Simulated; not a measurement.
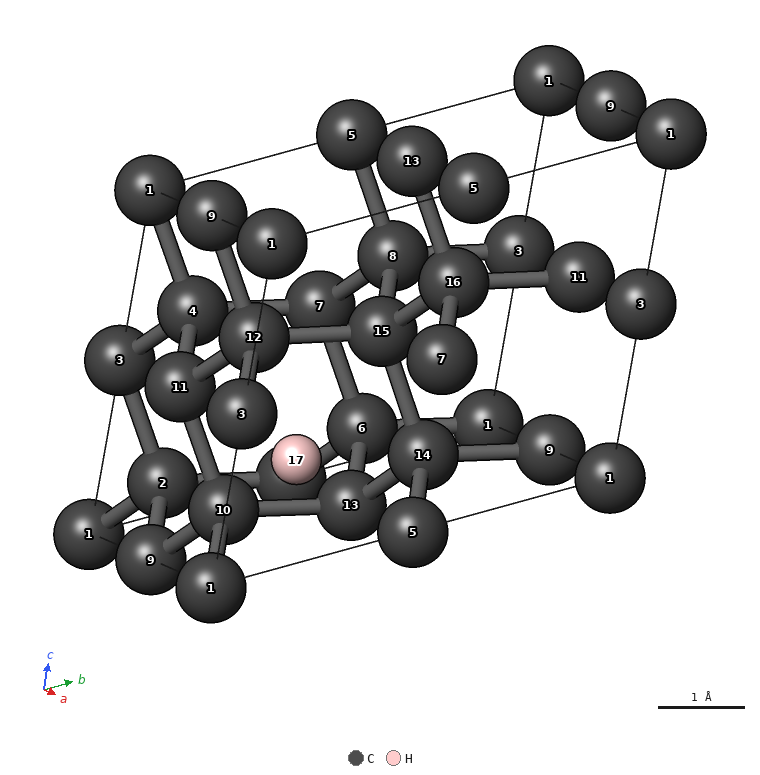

Fig. 1: The structure as given in the input (ball-and-stick view of the cell of the calculation, seen slightly off an axis; atoms are numbered from 1 in the order of the input).

C$_{16}$H: molecular dynamics (part 1 of 3)

- system: C$_{16}$H (defect cell, 17 atoms in the cell)
- method: DFT PBE, scalar-relativistic, plane waves, PAW, PAW set soft_1, spin-polarised

It belongs to a series of runs on one base structure; here: dynamics from the start. Figures and captions count atoms from 1; the log counts them from 0 in places.

The input
```yaml
crystal:
  lattice:
    - [0.0, 3.57, 3.57]
    - [3.57, 0.0, 3.57]
    - [3.57, 3.57, 0.0]
  atoms:
    - { symbol: C, position: [0.00336858, -0.00407338, -0.00254242] }
    - { symbol: C, position: [0.12579214, 0.12370034, 0.12522898] }
    - { symbol: C, position: [0.00336772, -0.00407335, 0.50319681] }
    - { symbol: C, position: [0.12591682, 0.12255262, 0.62573974] }
    - { symbol: C, position: [0.0033556, 0.50166135, -0.00253408] }
    - { symbol: C, position: [0.12592003, 0.624209, 0.12407961] }
    - { symbol: C, position: [0.00050204, 0.4987983, 0.50032413] }
    - { symbol: C, position: [0.1259207, 0.62420831, 0.6257397] }
    - { symbol: C, position: [0.50049947, -0.00120433, 0.00032749], spin: 0.07 }
    - { symbol: C, position: [0.62539833, 0.12369422, 0.12522704] }
    - { symbol: C, position: [0.49763498, -0.00407281, 0.50319414] }
    - { symbol: C, position: [0.62539789, 0.12369181, 0.62563415] }
    - { symbol: C, position: [0.4976455, 0.50165617, -0.00253123] }
    - { symbol: C, position: [0.62539283, 0.62412382, 0.125216] }
    - { symbol: C, position: [0.4976466, 0.50165416, 0.50317817] }
    - { symbol: C, position: [0.62425827, 0.62420684, 0.62574128] }
    - { symbol: H, position: [0.7505959, 0.24859333, 0.25037369], spin: 0.28 }
magnetization:
  spin_polarized: true
basis:
  ecutwfc: 420.0
kpoints:
  mp_grid: { grid: [2, 2, 2] }
hamiltonian:
  xc: pbe
  pseudopotentials: { kind: paw, paw: { folder: soft_1 } }
scf:
  occupations: { method: fermi_dirac, width: 0.05 }
  lower_state_search: "off"
md:
  timestep: 0.5
  n_steps: 300
  ensemble: nvt_langevin
  temperature: 900.0
  initial_velocities: maxwell_boltzmann
  seed: 481212
  friction: 0.01
```

Run on 1 thread of Arm Neoverse V2, 24 GiB of memory available, shared host.

Run as:
```bash
dft run input.yaml --threads 1 --pin off --max-ram 3072MiB --backend cpu --events-out ev --progress --plain --runs-dir out
```

The program's output
```
Warning: md: disabling space-group detection — thermal motion breaks the input geometry's symmetry, so no spatial operation reduces the k-mesh or symmetrises the density; time reversal is kept, so that k and −k are solved as one point where they differ and the mesh holds both, and exact exchange and, on two spinor components, a DFT+U term hold to it where the run has them: on two components no moment then forms, and a state that bears one, which a typed moment (crystal.atoms[].spin; refused beside efield: under a hybrid functional) reaches, can lie lower, under hf by electronvolts; crystal.symmetry.detect: false (a key that needs symmetry detection or time reversal refuses this as the deck is read) with time_reversal: false beside it drops time reversal too
Engine: dft, aarch64-unknown-linux-gnu
Pseudopotentials: kind: paw
Pseudopotential: C, paw, valence charge 4, recommended cutoff 420 eV (normal), [file]
Pseudopotential: H, paw, valence charge 1, recommended cutoff 420 eV (normal), [file]
Functional definition: PBE
  parameter kappa = 0.804
  parameter beta = 0.06672455060314922
  exchange = pbe_x(kappa = kappa, mu = beta*pi^2/3)
  correlation = pbe_c(beta = beta)
Crystal: 17 atoms, lattice volume = 90.999 Å³
Basis set: ecut = 420 eV, 1807 PW (Γ), exchange–correlation on 72×72×72 points (8 copies of the dense FFT grid, shifted against one another)
Bands: 50, of which v1, the nominal top of the filled ones, is band 33 counted from 1 (32 counted from 0)
Symmetry: 1 space group operations
k-points: 8
Non-local potential: C, projectors of the file, l = 0: 2, l = 1: 2, l = 2: 1
Non-local potential: H, projectors of the file, l = 0: 2, l = 1: 1
PAW form: soft (Blöchl's): semilocal exchange-correlation on the pseudo side does not see the compensation charge
PAW one-centre angular grid: C, 110 points (default); XC on 64 Gauss nodes
PAW one-centre angular grid: H, 110 points (default); XC on 64 Gauss nodes
Initial density: superposition of atomic densities (chi_scale 0.1, normalization cell)
Starting moments: Σ|m| = 0.35 μB on 2 of 17 sites
Initial wavefunctions: pseudopotential atomic-orbital guess
Functional: x = pbe(κ = 0.804, μ = 0.2195149727645171), c = pbe(β = 0.06672455060314922)
SCF iter   1: F=—  HF=-4026.091959 eV  |F-HF|=—  |Δ(HF+E_count)|=         —  Δρ=7.05e-2 (↑7.05e-2 ↓6.83e-2)  dr2=1.23e1  dr2_m=4.61e-2  M=0.728 μB ∫|m|=0.729 μB  β_m=1.00  ethr=3.10e-3  ⟨swp⟩=6.4  Hψ=3586  notcnv=0  defer=21
preconditioner: auto → Resta (q_TF=auto, 2.580 Å⁻¹)  ε∞=4.3  [insulator: Δε(μ)=0.219 eV  Ē_g=17.384 eV  σ=0.050 eV  W_gap=0.62  n_scr=26 (ndim 8)  ℏωp=31.4 eV  f_vac=0.000  D(μ)=1.97/eV (n_scr^D=14)  ε∞_Penn≈4.3]
spin=Collinear: Resta preconditioning applied to the charge; magnetization (m = ρ↑ − ρ↓) channel mixes plain (no charge-response kernel on spin).
SCF iter   2: F=—  HF=-4024.033678 eV  |F-HF|=—  |Δ(HF+E_count)|=    2.06e0  Δρ=5.09e-2 (↑5.09e-2 ↓5.02e-2)  dr2=6.65e0  dr2_m=6.82e-3  M=0.750 μB ∫|m|=0.766 μB  β_m=1.00  ethr=3.10e-3  ⟨swp⟩=3.0  Hψ=1510  notcnv=0  defer=180
SCF iter   3: F=—  HF=-4021.676002 eV  |F-HF|=—  |Δ(HF+E_count)|=    2.36e0  Δρ=6.84e-3 (↑6.84e-3 ↓6.55e-3)  dr2=6.67e-2  dr2_m=3.59e-4  M=0.750 μB ∫|m|=0.776 μB  β_m=0.30  ethr=3.10e-3  ⟨swp⟩=3.0  Hψ=1315  notcnv=0  defer=180
SCF iter   4: F=—  HF=-4021.714723 eV  |F-HF|=—  |Δ(HF+E_count)|=   3.87e-2  Δρ=4.98e-3 (↑4.98e-3 ↓4.82e-3)  dr2=3.43e-2  dr2_m=1.59e-4  M=0.750 μB ∫|m|=0.776 μB  β_m=1.00  ethr=1.03e-4  ⟨swp⟩=2.0  Hψ=1015  notcnv=0  defer=180
SCF iter   5: F=—  HF=-4021.762389 eV  |F-HF|=—  |Δ(HF+E_count)|=   4.77e-2  Δρ=9.25e-4 (↑9.25e-4 ↓8.02e-4)  dr2=1.54e-3  dr2_m=1.47e-5  M=0.750 μB ∫|m|=0.778 μB  β_m=0.30  ethr=5.27e-5  ⟨swp⟩=2.0  Hψ=1240  notcnv=0  defer=180
SCF iter   6: F=—  HF=-4021.763698 eV  |F-HF|=—  |Δ(HF+E_count)|=   1.31e-3  Δρ=3.53e-4 (↑3.53e-4 ↓3.28e-4)  dr2=1.80e-4  dr2_m=3.56e-6  M=0.750 μB ∫|m|=0.778 μB  β_m=1.00  ethr=2.37e-6  ⟨swp⟩=2.0  Hψ=1002  notcnv=0  defer=180
SCF iter   7: F=—  HF=-4021.764366 eV  |F-HF|=—  |Δ(HF+E_count)|=   6.68e-4  Δρ=1.74e-4 (↑1.71e-4 ↓1.74e-4)  dr2=3.83e-5  dr2_m=3.48e-7  M=0.750 μB ∫|m|=0.779 μB  β_m=1.00  ethr=2.77e-7  ⟨swp⟩=2.0  Hψ=1138  notcnv=0  defer=180
SCF iter   8: F=—  HF=-4021.764581 eV  |F-HF|=—  |Δ(HF+E_count)|=   2.14e-4  Δρ=3.52e-5 (↑3.52e-5 ↓3.07e-5)  dr2=1.45e-6  dr2_m=1.66e-7  M=0.750 μB ∫|m|=0.779 μB  β_m=0.30  ethr=5.90e-8  ⟨swp⟩=2.1  Hψ=1139  notcnv=0  defer=180
Mixer restart at iter 8: flushing history
spin-set hold released at iteration 8 (site moments contracting): the magnetisation degrees of freedom join the quasi-Newton model from the next iteration; the mixer history was flushed
SCF iter   9: F=—  HF=-4021.764647 eV  |F-HF|=—  |Δ(HF+E_count)|=   6.61e-5  Δρ=2.66e-5 (↑2.66e-5 ↓2.20e-5)  dr2=6.67e-7  dr2_m=1.19e-7  M=0.750 μB ∫|m|=0.779 μB  β_m=0.65  ethr=2.23e-9  ⟨swp⟩=2.5  Hψ=1109  notcnv=0  defer=180
iter 10 did not close the SCF: its close was put off for a magnetic moment that had not settled (scf_convergence_deferred on its scf_iter line)
SCF iter  10: F=-4021.764711 eV  HF=-4021.764711 eV  |F-HF|=1.91e-8  |Δ(HF+E_count)|=   6.44e-5  Δρ=4.92e-6 (↑4.92e-6 ↓4.72e-6)  dr2=1.70e-8  dr2_m=1.29e-8  M=0.750 μB ∫|m|=0.779 μB  β_m=0.68  ethr=1.54e-10  ⟨swp⟩=3.0  Hψ=2647  notcnv=0
iter 11 did not close the SCF: its close was put off for a magnetic moment that had not settled (scf_convergence_deferred on its scf_iter line)
SCF iter  11: F=-4021.764711 eV  HF=-4021.764711 eV  |F-HF|=5.80e-9  |Δ(HF+E_count)|=   2.43e-8  Δρ=2.40e-6 (↑2.40e-6 ↓2.09e-6)  dr2=1.73e-9  dr2_m=3.33e-9  M=0.750 μB ∫|m|=0.779 μB  β_m=0.84  ethr=2.61e-11  ⟨swp⟩=1.3  Hψ=2007  notcnv=0
SCF iter  12: F=-4021.764711 eV  HF=-4021.764711 eV  |F-HF|=8.09e-11  |Δ(HF+E_count)|=   7.37e-9  Δρ=4.58e-7 (↑3.42e-7 ↓4.58e-7)  dr2=6.40e-11  dr2_m=1.19e-10  M=0.750 μB ∫|m|=0.779 μB  ethr=2.67e-12  ⟨swp⟩=1.0  Hψ=2006  notcnv=0
SCF 1 converged in 12 iterations: F = -4021.764711 eV  dr2 = 6.40e-11
  greatest PAW one-centre occupation: 0.662 electrons in one spin orbital (limit 2), on the C atom at site 8 (counted from 0), in its partial waves of l = 0
md step     0: t =     0.00 fs  T =   847.1 K  F+E_penalty+E_count = -4021.76471132 eV  E_kin = 1.861344 eV  (12 SCF iters)
Initial density: handed on by an earlier stage of this run
Starting moments: Σ|m| = 0.35 μB on 2 of 17 sites; this step starts from the density that it was given
Initial wavefunctions: those handed on with the density
iter 1 solved again at ethr=7.42e-6 eV; its pass at ethr=3.10e-3 eV (dr2=4.82e-3 eV) is discarded
SCF iter   1: F=—  HF=-4021.747513 eV  |F-HF|=—  |Δ(HF+E_count)|=         —  Δρ=1.48e-3 (↑1.48e-3 ↓1.30e-3)  dr2=4.63e-3  dr2_m=9.89e-5  M=0.750 μB ∫|m|=0.779 μB  β_m=0.30  ethr=7.42e-6  ⟨swp⟩=3.4  Hψ=3455  notcnv=0
preconditioner: auto → Resta (q_TF=auto, 2.580 Å⁻¹)  ε∞=4.3  [insulator: Δε(μ)=0.685 eV  Ē_g=17.239 eV  σ=0.050 eV  W_gap=0.65  n_scr=26 (ndim 8)  ℏωp=31.4 eV  f_vac=0.000  D(μ)=1.67/eV (n_scr^D=14)  ε∞_Penn≈4.3]
spin=Collinear: Resta preconditioning applied to the charge; magnetization (m = ρ↑ − ρ↓) channel mixes plain (no charge-response kernel on spin).
SCF iter   2: F=—  HF=-4021.746785 eV  |F-HF|=—  |Δ(HF+E_count)|=   7.27e-4  Δρ=1.03e-3 (↑1.03e-3 ↓9.07e-4)  dr2=2.02e-3  dr2_m=5.19e-5  M=0.750 μB ∫|m|=0.779 μB  β_m=0.60  ethr=7.12e-6  ⟨swp⟩=1.0  Hψ=800  notcnv=0
SCF iter   3: F=—  HF=-4021.746237 eV  |F-HF|=—  |Δ(HF+E_count)|=   5.48e-4  Δρ=1.45e-4 (↑1.45e-4 ↓1.19e-4)  dr2=3.37e-5  dr2_m=1.20e-6  M=0.750 μB ∫|m|=0.779 μB  β_m=0.62  ethr=3.10e-6  ⟨swp⟩=2.4  Hψ=1235  notcnv=0
SCF iter   4: F=—  HF=-4021.746238 eV  |F-HF|=—  |Δ(HF+E_count)|=   6.32e-7  Δρ=3.25e-5 (↑3.25e-5 ↓3.05e-5)  dr2=2.66e-6  dr2_m=7.38e-8  M=0.750 μB ∫|m|=0.779 μB  β_m=0.81  ethr=5.18e-8  ⟨swp⟩=2.4  Hψ=1256  notcnv=0
iter 5 did not close the SCF: its close was put off for a magnetic moment that had not settled (scf_convergence_deferred on its scf_iter line)
SCF iter   5: F=-4021.746238 eV  HF=-4021.746238 eV  |F-HF|=5.87e-10  |Δ(HF+E_count)|=   2.56e-7  Δρ=5.22e-6 (↑5.22e-6 ↓4.82e-6)  dr2=7.57e-8  dr2_m=2.57e-9  M=0.750 μB ∫|m|=0.779 μB  β_m=0.84  ethr=1.54e-10  ⟨swp⟩=2.9  Hψ=2855  notcnv=0
SCF iter   6: F=-4021.746238 eV  HF=-4021.746238 eV  |F-HF|=1.48e-9  |Δ(HF+E_count)|=   2.05e-8  Δρ=1.48e-6 (↑1.45e-6 ↓1.48e-6)  dr2=5.12e-9  dr2_m=2.58e-10  M=0.750 μB ∫|m|=0.779 μB  ethr=1.16e-10  ⟨swp⟩=2.0  Hψ=2410  notcnv=0
SCF 2 converged in 6 iterations: F = -4021.746238 eV  dr2 = 5.12e-9
[...]
md step     1: t =     0.50 fs  T =   856.7 K  F+E_penalty+E_count = -4021.74623796 eV  E_kin = 1.882562 eV  (6 SCF iters)
[... from here on the SCF iterations and repeated set-up lines of each step are left out, up to the last step ...]
md step     2: t =     1.00 fs  T =   784.2 K  F+E_penalty+E_count = -4021.69275191 eV  E_kin = 1.723211 eV  (6 SCF iters)
md step     3: t =     1.50 fs  T =   736.4 K  F+E_penalty+E_count = -4021.61005640 eV  E_kin = 1.618210 eV  (6 SCF iters)
md step     4: t =     2.00 fs  T =   680.0 K  F+E_penalty+E_count = -4021.50313397 eV  E_kin = 1.494207 eV  (6 SCF iters)
md step     5: t =     2.50 fs  T =   648.5 K  F+E_penalty+E_count = -4021.37530744 eV  E_kin = 1.424955 eV  (6 SCF iters)
md step     6: t =     3.00 fs  T =   590.4 K  F+E_penalty+E_count = -4021.23132333 eV  E_kin = 1.297418 eV  (6 SCF iters)
md step     7: t =     3.50 fs  T =   474.4 K  F+E_penalty+E_count = -4021.08208912 eV  E_kin = 1.042491 eV  (6 SCF iters)
md step     8: t =     4.00 fs  T =   382.4 K  F+E_penalty+E_count = -4020.93911514 eV  E_kin = 0.840294 eV  (6 SCF iters)
md step     9: t =     4.50 fs  T =   326.5 K  F+E_penalty+E_count = -4020.80473029 eV  E_kin = 0.717411 eV  (6 SCF iters)
md step    10: t =     5.00 fs  T =   300.4 K  F+E_penalty+E_count = -4020.67932232 eV  E_kin = 0.660149 eV  (5 SCF iters)
md step    11: t =     5.50 fs  T =   245.9 K  F+E_penalty+E_count = -4020.57027217 eV  E_kin = 0.540306 eV  (5 SCF iters)
md step    12: t =     6.00 fs  T =   212.3 K  F+E_penalty+E_count = -4020.48462222 eV  E_kin = 0.466501 eV  (5 SCF iters)
md step    13: t =     6.50 fs  T =   192.9 K  F+E_penalty+E_count = -4020.42108488 eV  E_kin = 0.423859 eV  (5 SCF iters)
md step    14: t =     7.00 fs  T =   194.9 K  F+E_penalty+E_count = -4020.37484919 eV  E_kin = 0.428288 eV  (5 SCF iters)
md step    15: t =     7.50 fs  T =   200.4 K  F+E_penalty+E_count = -4020.34605892 eV  E_kin = 0.440368 eV  (5 SCF iters)
md step    16: t =     8.00 fs  T =   189.2 K  F+E_penalty+E_count = -4020.34035312 eV  E_kin = 0.415714 eV  (5 SCF iters)
md step    17: t =     8.50 fs  T =   205.0 K  F+E_penalty+E_count = -4020.35936987 eV  E_kin = 0.450481 eV  (5 SCF iters)
md step    18: t =     9.00 fs  T =   230.8 K  F+E_penalty+E_count = -4020.39591650 eV  E_kin = 0.507088 eV  (6 SCF iters)
md step    19: t =     9.50 fs  T =   245.5 K  F+E_penalty+E_count = -4020.44322401 eV  E_kin = 0.539530 eV  (6 SCF iters)
md step    20: t =    10.00 fs  T =   265.0 K  F+E_penalty+E_count = -4020.50046673 eV  E_kin = 0.582219 eV  (6 SCF iters)
md step    21: t =    10.50 fs  T =   289.2 K  F+E_penalty+E_count = -4020.56428863 eV  E_kin = 0.635428 eV  (6 SCF iters)
md step    22: t =    11.00 fs  T =   341.5 K  F+E_penalty+E_count = -4020.63130842 eV  E_kin = 0.750512 eV  (6 SCF iters)
md step    23: t =    11.50 fs  T =   376.2 K  F+E_penalty+E_count = -4020.69781876 eV  E_kin = 0.826714 eV  (6 SCF iters)
md step    24: t =    12.00 fs  T =   421.7 K  F+E_penalty+E_count = -4020.75906556 eV  E_kin = 0.926597 eV  (6 SCF iters)
md step    25: t =    12.50 fs  T =   460.7 K  F+E_penalty+E_count = -4020.81374200 eV  E_kin = 1.012341 eV  (6 SCF iters)
md step    26: t =    13.00 fs  T =   502.7 K  F+E_penalty+E_count = -4020.85889601 eV  E_kin = 1.104739 eV  (6 SCF iters)
md step    27: t =    13.50 fs  T =   521.2 K  F+E_penalty+E_count = -4020.89204586 eV  E_kin = 1.145395 eV  (6 SCF iters)
```

Run time: the PBE dynamics run behind this (17 atoms in its input) took 17 min on one thread of Arm Neoverse V2. The machine was shared, and the program was a development build.
